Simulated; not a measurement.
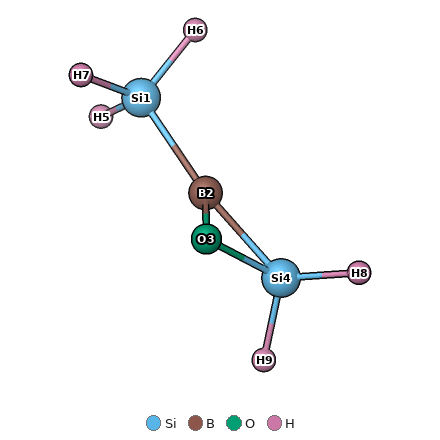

The system is BH₅OSi₂ (SMILES [SiH3]B1O[SiH2]1) with the probe HF; the picture shows it without the atoms that are moved over the map. The probe is moved over a plane parallel to the molecule's main plane, 4.31 Å above it. Coordinates scanned: (1) x of the probe's F atom; (2) y of the probe's F atom. Nothing is relaxed (molecule and probe rigid, the probe upright with F nearest the plane). The scan uses a 13 × 9 grid. Energies are in kJ/mol, from molecule and probe far apart, each relaxed in its own basis (no counterpoise correction). The calculation used RHF/def2-SVPD.

Range: x of the probe's F atom from −4.38 to 4.38 Å; y of the probe's F atom from −2.92 to 2.92 Å.

Q: What landscape does the calculation give?

A: The lowest grid point is at x of the probe's F atom = 0.00 Å, y of the probe's F atom = 0.73 Å, −2.12 kJ/mol from molecule and probe far apart, each relaxed in its own basis (no counterpoise correction). No other kind of well shows on this grid. The highest grid point, x of the probe's F atom = 1.46 Å, y of the probe's F atom = −2.92 Å, lies 2.76 kJ/mol above the lowest. Fitted over the points near the minimum, the curvatures are about 0.0047 and 0.01 eV/Å² along the soft and the stiff direction.

```tsv
y of the probe's F atom ↓, x of the probe's F atom →	−4.38	−3.65	−2.92	−2.19	−1.46	−0.73	0.00	0.73	1.46	2.19	2.92	3.65	4.38
2.92	−0.05	−0.12	−0.22	−0.36	−0.56	−0.80	−1.02	−1.17	−1.25	−1.24	−1.17	−1.04	−0.89
2.19	−0.09	−0.21	−0.37	−0.55	−0.82	−1.15	−1.41	−1.51	−1.50	−1.42	−1.31	−1.16	−0.97
1.46	−0.14	−0.32	−0.55	−0.79	−1.16	−1.58	−1.83	−1.84	−1.69	−1.55	−1.44	−1.25	−1.00
0.73	−0.17	−0.36	−0.64	−0.98	−1.47	−1.94	−2.12	−1.99	−1.72	−1.54	−1.42	−1.20	−0.94
0.00	−0.21	−0.40	−0.70	−1.12	−1.63	−2.01	−2.07	−1.81	−1.46	−1.22	−1.07	−0.91	−0.73
−0.73	−0.24	−0.47	−0.78	−1.16	−1.52	−1.70	−1.60	−1.28	−0.93	−0.71	−0.59	−0.52	−0.46
−1.46	−0.20	−0.42	−0.69	−0.94	−1.11	−1.09	−0.88	−0.57	−0.30	−0.17	−0.15	−0.17	−0.20
−2.19	−0.08	−0.23	−0.40	−0.52	−0.54	−0.40	−0.16	0.10	0.26	0.29	0.21	0.11	0.02
−2.92	0.05	−0.01	−0.07	−0.09	−0.02	0.15	0.37	0.55	0.63	0.59	0.46	0.32	0.20
```

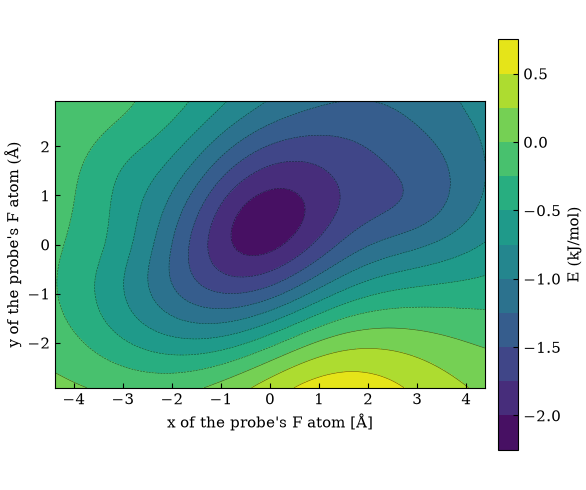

The picture shows filled contours. Between grid points the surface is interpolated.

The whole map (117 points run) took 11 min on 1 thread of Arm Neoverse V2, with other jobs on the host.
